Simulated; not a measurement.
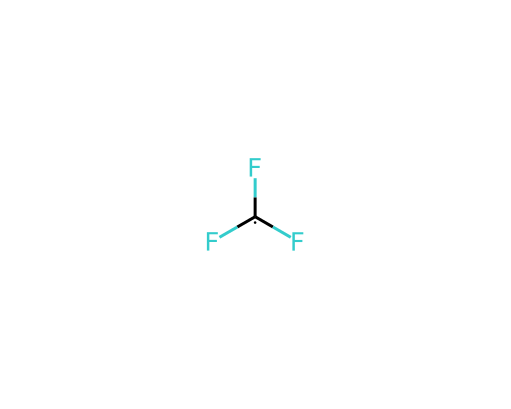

Figure made from data computed with an electronic-structure code.

2D structure. Charge 0, doublet.

Question: Write the SMILES.

Answer: F[C](F)F

Question: What is the molecular formula?

Answer: CF3.

Question: An optimisation with PBE0-D4/def2-TZVP gave a structure of which point group?

Answer: C3v.

Timing: the PBE0-D4/def2-TZVP relaxation behind this (4 atoms in its input) took 11 s of wall time on 2 threads of Arm Neoverse V1. The host was shared, and the program was a development build.
